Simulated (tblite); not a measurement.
# Geometry relaxation, with input and output: C$_{2}$H$_{7}$FGe$_{2}$O$_{2}$

The run: geometry relaxation of C$_{2}$H$_{7}$FGe$_{2}$O$_{2}$. Method and program: GFN2-xTB geometry optimisation, gas phase (tblite 0.8.0).

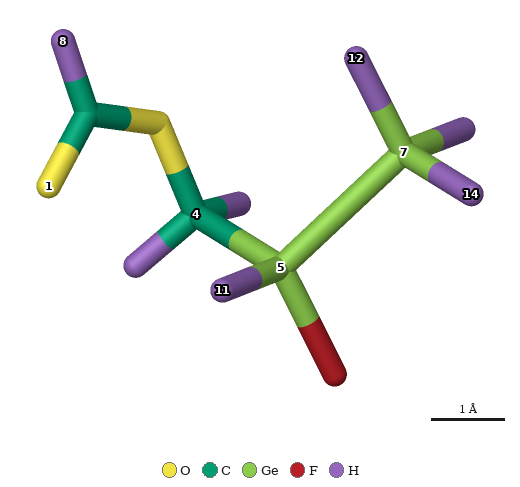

**Figure 1.** The starting structure (stick view, seen at a tilt; atoms are numbered from 1 in the order of the input). Sticks mark near contacts. Bond lengths as drawn: C–Ge 1.94 Å, C–H 1.09 to 1.12 Å, C–O 1.26 to 1.43 Å, F–Ge 1.76 Å, Ge–Ge 2.39 Å and Ge–H 1.55 to 1.56 Å.

The input:
```
{"job": {"xc": "GFN2-xTB", "basis": "xTB", "kind": "relax"}, "charge": 0, "multiplicity": 1}
O      2.630600     0.739300    -0.698900
C      2.225600     0.936800     0.474800
O      1.375800     0.027900     1.117800
C      0.838200    -1.117500     0.462300
Ge    -0.548100    -0.624500    -0.798600
F     -1.289900    -2.072000    -1.471900
Ge    -2.209700     0.684300     0.311400
H      2.578600     1.809100     1.028700
H      1.651500    -1.692100    -0.041500
H      0.377200    -1.784500     1.241800
H      0.070900     0.211700    -1.955300
H     -1.552200     1.948300     0.909200
H     -2.839900    -0.156500     1.469000
H     -3.309300     1.089100    -0.696700
```

The first line tells a small driver script what to run in tblite; the rest is the geometry in Å.

Launched with:
```bash
OMP_NUM_THREADS=1 python <driver script> task.json out
```

Output:
```
step      E/eV     max force
  0    -669.11426    4.659
  1    -669.33731    5.007
  2    -669.52205    1.146
  3    -669.58733    0.823
  4    -669.69864    0.630
  5    -669.72086    0.446
  6    -669.76417    0.534
  7    -669.77729    0.419
  8    -669.79662    0.327
  9    -669.80856    0.299
 10    -669.82322    0.282
 11    -669.83614    0.312
 12    -669.84846    0.266
 13    -669.85771    0.261
 14    -669.86589    0.233
 15    -669.87282    0.253
 16    -669.87918    0.235
 17    -669.88542    0.245
 18    -669.89162    0.264
 19    -669.89927    0.358
 20    -669.91181    0.511
 21    -669.92971    0.510
 22    -669.94761    0.392
 23    -669.95942    0.541
 24    -669.96459    0.629
 25    -669.97838    0.497
 26    -669.99108    0.668
 27    -670.00720    0.723
 28    -670.02141    0.746
 29    -670.03245    0.273
 30    -670.03440    1.070
 31    -670.04455    0.290
 32    -670.05155    0.180
 33    -670.07435    0.285
 34    -670.08350    0.592
 35    -670.09878    0.305
 36    -670.11367    0.446
 37    -670.11744    0.650
 38    -670.12416    0.227
 39    -670.12696    0.265
 40    -670.13212    0.275
 41    -670.13574    0.312
 42    -670.14047    0.339
 43    -670.14453    0.351
 44    -670.14855    0.297
 45    -670.15324    0.253
 46    -670.15692    0.427
 47    -670.16158    0.311
 48    -670.16551    0.207
 49    -670.17108    0.159
 50    -670.17335    0.174
 51    -670.17826    0.151
 52    -670.18049    0.145
 53    -670.18263    0.123
 54    -670.18494    0.200
 55    -670.18728    0.141
 56    -670.18936    0.084
 57    -670.19034    0.089
 58    -670.19197    0.116
 59    -670.19349    0.151
 60    -670.19486    0.134
 61    -670.19578    0.086
 62    -670.19653    0.070
 63    -670.19723    0.078
 64    -670.19796    0.077
 65    -670.19873    0.076
 66    -670.19951    0.077
 67    -670.20021    0.064
 68    -670.20069    0.057
 69    -670.20099    0.043
 70    -670.20118    0.032
 71    -670.20137    0.034
 72    -670.20158    0.038
 73    -670.20177    0.035
 74    -670.20193    0.031
 75    -670.20205    0.029
 76    -670.20216    0.025
 77    -670.20227    0.026
 78    -670.20240    0.028
 79    -670.20256    0.034
 80    -670.20275    0.032
 81    -670.20294    0.034
 82    -670.20309    0.025
 83    -670.20321    0.024
 84    -670.20333    0.025
 85    -670.20350    0.039
 86    -670.20371    0.046
 87    -670.20395    0.054
 88    -670.20416    0.036
 89    -670.20434    0.042
 90    -670.20448    0.032
 91    -670.20460    0.027
 92    -670.20471    0.030
 93    -670.20479    0.025
 94    -670.20485    0.016
 95    -670.20490    0.012
 96    -670.20492    0.010
 97    -670.20493    0.011
 98    -670.20495    0.008
 99    -670.20496    0.007
100    -670.20497    0.006
101    -670.20497    0.007
102    -670.20498    0.007
103    -670.20498    0.006
104    -670.20499    0.008
105    -670.20500    0.010
106    -670.20501    0.013
107    -670.20503    0.014
108    -670.20505    0.014
109    -670.20508    0.019
110    -670.20512    0.021
111    -670.20514    0.015
112    -670.20516    0.011
113    -670.20518    0.012
114    -670.20520    0.018
115    -670.20524    0.024
116    -670.20529    0.026
117    -670.20536    0.025
118    -670.20543    0.022
119    -670.20549    0.022
120    -670.20554    0.022
121    -670.20559    0.022
122    -670.20564    0.028
123    -670.20568    0.026
124    -670.20572    0.029
125    -670.20576    0.025
126    -670.20582    0.020
127    -670.20586    0.018
128    -670.20590    0.015
129    -670.20592    0.010
130    -670.20593    0.007
131    -670.20593    0.007
132    -670.20594    0.009
133    -670.20595    0.010
134    -670.20596    0.007
135    -670.20596    0.005
136    -670.20596    0.004
137    -670.20597    0.003
138    -670.20597    0.002
139    -670.16271    1.753
140    -670.17222    1.759
141    -670.19663    0.307
142    -670.20055    0.203
143    -670.20336    0.177
144    -670.20432    0.139
145    -670.20487    0.106
146    -670.20521    0.058
147    -670.20541    0.054
148    -670.20551    0.038
149    -670.20555    0.016
150    -670.20557    0.013
151    -670.20559    0.011
152    -670.20560    0.012
153    -670.20561    0.010
154    -670.20561    0.008
155    -670.20562    0.007
156    -670.20563    0.007
157    -670.20563    0.007
158    -670.20564    0.006
159    -670.20564    0.006
160    -670.20565    0.006
161    -670.20565    0.007
162    -670.20565    0.005
163    -670.20566    0.004
164    -670.20566    0.003
```

Trajectory as extended XYZ (Å, eV, eV/Å), 8 of the 12 frames kept, from step=0 to step=164:
```
14
Properties=species:S:1:pos:R:3:forces:R:3 step=0 energy=-669.11426
O     2.6306    0.7393   -0.6989   -1.5490   0.5560   3.7150
C     2.2256    0.9368    0.4748   -0.0040  -2.9680  -3.5910
O     1.3758    0.0279    1.1178    1.1670   2.0320  -0.2890
C     0.8382   -1.1175    0.4623    1.2700  -0.9980   0.3400
Ge   -0.5481   -0.6245   -0.7986   -0.4270   1.4550  -0.7000
F    -1.2899   -2.0720   -1.4719    0.2170  -0.1760  -0.0910
Ge   -2.2097    0.6843    0.3114   -0.3590  -0.0470   0.2370
H     2.5786    1.8091    1.0287   -0.5020  -0.4250   0.4730
H     1.6515   -1.6921   -0.0415   -0.3330   0.2860   0.3660
H     0.3772   -1.7845    1.2418    0.6170   0.6960  -0.3570
H     0.0709    0.2117   -1.9553   -0.1560  -0.5230  -0.0160
H    -1.5522    1.9483    0.9092   -0.4070  -0.4330  -0.1800
H    -2.8399   -0.1565    1.4690    0.1520   0.5720  -0.4790
H    -3.3093    1.0891   -0.6967    0.3160  -0.0270   0.5710
14
Properties=species:S:1:pos:R:3:forces:R:3 step=29 energy=-670.03245
O     1.8248    1.0202   -0.6847   -0.1350   0.1420   0.1140
C     2.0467    0.8636    0.4894    0.1670  -0.1270  -0.1030
O     1.6461   -0.1486    1.2018    0.0620  -0.0410   0.0880
C     0.9229   -1.1514    0.4926    0.0810  -0.0200   0.0300
Ge   -0.3633   -0.3863   -0.8744    0.1180  -0.0520   0.2410
F    -1.0063   -2.0267   -1.2141   -0.1860  -0.0440  -0.1320
Ge   -2.1491    0.7916    0.2470    0.0700   0.0220  -0.0900
H     2.6583    1.5496    1.0920   -0.0580   0.0730   0.0340
H     1.6343   -1.8119   -0.0152   -0.0140   0.0540  -0.0080
H     0.4040   -1.7457    1.2505   -0.0350   0.1310  -0.1200
H     0.1054   -0.0479   -2.2663   -0.0100  -0.0890  -0.1050
H    -1.7417    2.0498    0.9632    0.0300  -0.0420  -0.0240
H    -2.6789   -0.1352    1.2959   -0.0890   0.0170   0.0610
H    -3.3039    1.1785   -0.6258    0.0000  -0.0240   0.0130
14
Properties=species:S:1:pos:R:3:forces:R:3 step=44 energy=-670.14855
O     1.3447    1.3496   -0.3758   -0.0590   0.0040   0.1820
C     1.9661    0.9247    0.5691    0.0980  -0.0600  -0.2740
O     1.9039   -0.2742    1.0570   -0.0200   0.0540  -0.0490
C     1.0038   -1.1964    0.4350   -0.0310  -0.0150   0.1100
Ge   -0.3200   -0.4049   -0.8739   -0.1000  -0.0360   0.0150
F    -1.1718   -1.9894   -1.1562    0.0780   0.0170   0.0180
Ge   -2.0888    0.8166    0.2017    0.0780  -0.0290  -0.1030
H     2.7120    1.5263    1.1099   -0.0570   0.0290   0.0350
H     1.6032   -1.9995   -0.0005   -0.0370   0.0490  -0.0420
H     0.4124   -1.6262    1.2456    0.0140  -0.1310   0.0560
H     0.1684   -0.2553   -2.2982    0.0530   0.0650   0.0160
H    -1.6543    2.0695    0.9072   -0.0240  -0.0260  -0.0480
H    -2.6560   -0.0996    1.2469   -0.0330   0.0410   0.0390
H    -3.2242    1.1583   -0.7154    0.0380   0.0390   0.0450
14
Properties=species:S:1:pos:R:3:forces:R:3 step=74 energy=-670.20193
O     1.0615    1.3991   -0.1257    0.0080  -0.0210   0.0150
C     1.9042    0.9211    0.5933   -0.0070   0.0200  -0.0160
O     2.0166   -0.3227    0.9359    0.0040   0.0150  -0.0220
C     1.0485   -1.2486    0.4339   -0.0030   0.0010   0.0120
Ge   -0.3627   -0.4876   -0.8084    0.0250   0.0170   0.0080
F    -1.0642   -2.1121   -1.1930   -0.0050   0.0090   0.0070
Ge   -2.1085    0.8341    0.1677   -0.0110  -0.0040   0.0070
H     2.6991    1.5265    1.0546    0.0130  -0.0100   0.0060
H     1.5998   -2.0448   -0.0711   -0.0130   0.0060  -0.0040
H     0.5595   -1.6920    1.3060    0.0000  -0.0210  -0.0070
H     0.1945   -0.1918   -2.1907   -0.0060  -0.0070   0.0180
H    -1.5670    2.0978    0.7544   -0.0050   0.0060   0.0010
H    -2.7918    0.0988    1.2873    0.0020  -0.0010  -0.0070
H    -3.1902    1.2217   -0.7920   -0.0010  -0.0100  -0.0170
14
Properties=species:S:1:pos:R:3:forces:R:3 step=89 energy=-670.20434
O     1.0527    1.4041   -0.0717   -0.0280   0.0010  -0.0310
C     1.9237    0.9124    0.6018    0.0230  -0.0010   0.0130
O     2.0485   -0.3378    0.9157    0.0220  -0.0060   0.0020
C     1.0638   -1.2560    0.4327   -0.0020   0.0250  -0.0220
Ge   -0.3645   -0.4754   -0.7748   -0.0190  -0.0100   0.0150
F    -1.0742   -2.0983   -1.1579   -0.0030   0.0080  -0.0020
Ge   -2.1293    0.8458    0.1630    0.0010  -0.0140  -0.0030
H     2.7381    1.5103    1.0392    0.0050  -0.0280   0.0140
H     1.5950   -2.0438   -0.1055    0.0130   0.0010   0.0110
H     0.5991   -1.7168    1.3085    0.0030   0.0100   0.0050
H     0.1838   -0.1806   -2.1602    0.0080   0.0030   0.0060
H    -1.6169    2.1300    0.7321   -0.0160  -0.0060  -0.0110
H    -2.8369    0.1241    1.2750    0.0040   0.0000   0.0040
H    -3.1834    1.1815   -0.8456   -0.0100   0.0180  -0.0010
14
Properties=species:S:1:pos:R:3:forces:R:3 step=119 energy=-670.20549
O     1.0510    1.4149   -0.0151    0.0040   0.0090  -0.0060
C     1.9538    0.9029    0.5993   -0.0040  -0.0080  -0.0010
O     2.0828   -0.3550    0.8788    0.0100  -0.0110   0.0030
C     1.0580   -1.2496    0.4390    0.0050  -0.0110   0.0060
Ge   -0.3621   -0.4586   -0.7712   -0.0030  -0.0020  -0.0110
F    -1.0656   -2.0768   -1.1834    0.0020   0.0070  -0.0010
Ge   -2.1522    0.8378    0.1543    0.0070  -0.0050   0.0040
H     2.7995    1.4781    1.0066   -0.0110   0.0110  -0.0080
H     1.5556   -2.0707   -0.0800    0.0040  -0.0050  -0.0030
H     0.5926   -1.6671    1.3365   -0.0110   0.0020   0.0000
H     0.2084   -0.1499   -2.1472   -0.0040   0.0070   0.0210
H    -1.6652    2.1388    0.7045   -0.0060  -0.0010   0.0040
H    -2.8355    0.1088    1.2774    0.0080   0.0060   0.0000
H    -3.2218    1.1459   -0.8475   -0.0010  -0.0020  -0.0070
14
Properties=species:S:1:pos:R:3:forces:R:3 step=134 energy=-670.20596
O     1.0484    1.4173    0.0162   -0.0010   0.0010  -0.0020
C     1.9700    0.8925    0.5909    0.0030   0.0010   0.0010
O     2.0994   -0.3688    0.8548   -0.0010   0.0020   0.0010
C     1.0471   -1.2481    0.4497    0.0010   0.0000   0.0000
Ge   -0.3561   -0.4450   -0.7728   -0.0030  -0.0020   0.0060
F    -1.0510   -2.0554   -1.2237   -0.0020  -0.0010  -0.0030
Ge   -2.1598    0.8301    0.1532    0.0030  -0.0010   0.0010
H     2.8348    1.4594    0.9681    0.0010   0.0020   0.0010
H     1.5197   -2.0975   -0.0462    0.0010  -0.0020  -0.0020
H     0.5729   -1.6236    1.3613   -0.0030  -0.0020   0.0000
H     0.2322   -0.1101   -2.1334    0.0010   0.0020  -0.0010
H    -1.6982    2.1449    0.6914    0.0010   0.0000  -0.0030
H    -2.8188    0.0978    1.2881    0.0000   0.0010   0.0010
H    -3.2412    1.1059   -0.8455   -0.0020  -0.0010  -0.0010
14
Properties=species:S:1:pos:R:3:forces:R:3 step=164 energy=-670.20566
O     1.0500    1.4165    0.0014   -0.0010   0.0020   0.0000
C     1.9716    0.8960    0.5799    0.0020   0.0000   0.0010
O     2.1023   -0.3638    0.8508   -0.0010   0.0000   0.0000
C     1.0526   -1.2471    0.4482   -0.0020   0.0000  -0.0010
Ge   -0.3581   -0.4492   -0.7691    0.0010  -0.0010  -0.0020
F    -1.0524   -2.0619   -1.2132   -0.0020  -0.0010  -0.0010
Ge   -2.1617    0.8300    0.1512   -0.0010  -0.0010   0.0010
H     2.8353    1.4658    0.9550    0.0000   0.0020   0.0010
H     1.5268   -2.0942   -0.0503    0.0000   0.0000  -0.0010
H     0.5822   -1.6258    1.3605    0.0020   0.0000   0.0020
H     0.2221   -0.1160   -2.1338    0.0000  -0.0010   0.0000
H    -1.6711    2.0075    0.9309    0.0020  -0.0020   0.0000
H    -3.0103    0.0088    1.0791    0.0000   0.0010   0.0000
H    -3.0849    1.3526   -0.9061    0.0020   0.0010   0.0000
```

Results in brief:

| quantity | value |
| --- | --- |
| outcome | converged |
| total energy | −670.2057 eV |
| hardware | 1 CPU thread, shared host |
| peak memory | 0.18 GiB |

The GFN2-xTB geometry optimisation behind this (14 atoms in its input) took 0.19 s (wall time) on one thread of Arm Neoverse V1. The machine was shared, so the time is rough.
